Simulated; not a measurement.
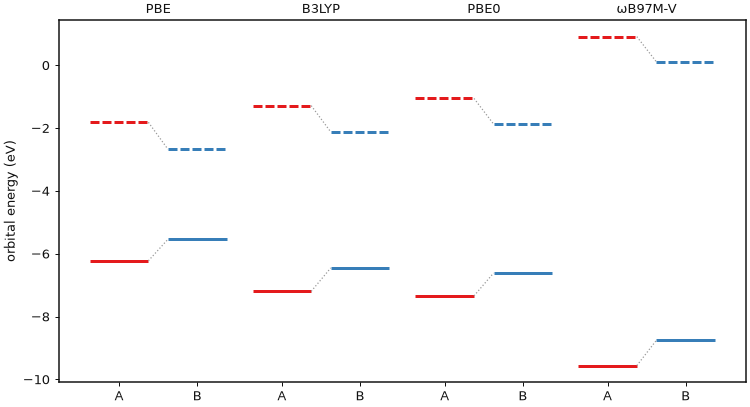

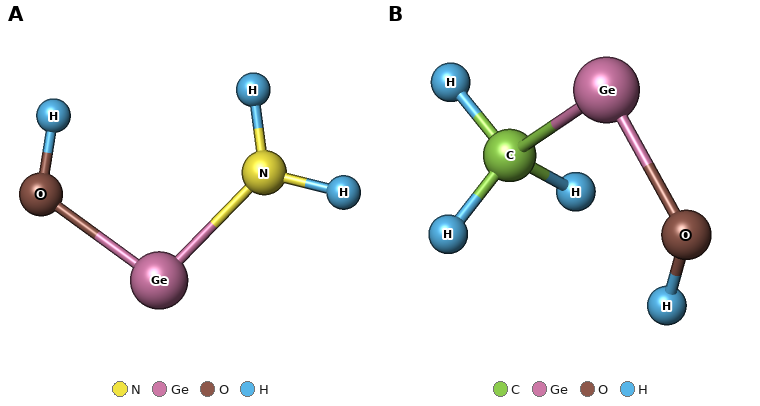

One change: A, GeNH₃O (SMILES [NH2][Ge][OH]), becomes B, CH₄GeO (SMILES [CH3][Ge][OH]). NH₂ on Ge is replaced by CH₃. HOMO (solid) and LUMO (dashed) computed in def2-TZVPP at PBE0-D4/def2-TZVP geometries, both minima by their frequencies, gas phase. Empty levels above zero depend strongly on the basis.

**What does the change do to HOMO and LUMO?**

PBE: the HOMO rises by 0.69 eV, the LUMO falls by 0.86 eV, and the separation goes from 4.41 to 2.87 eV. B3LYP: the HOMO rises by 0.74 eV, the LUMO falls by 0.84 eV, and the separation goes from 5.91 to 4.33 eV. PBE0: the HOMO rises by 0.73 eV, the LUMO falls by 0.82 eV, and the separation goes from 6.28 to 4.74 eV. ωB97M-V: the HOMO rises by 0.80 eV, the LUMO falls by 0.80 eV, and the separation goes from 10.47 to 8.86 eV.

**Do the functionals agree on the effect?**

They agree on the direction for both levels; the HOMO shift lies between 0.69 and 0.80 eV and the LUMO shift between −0.86 and −0.80 eV, while the separations themselves differ by up to 6.1 eV between functionals.
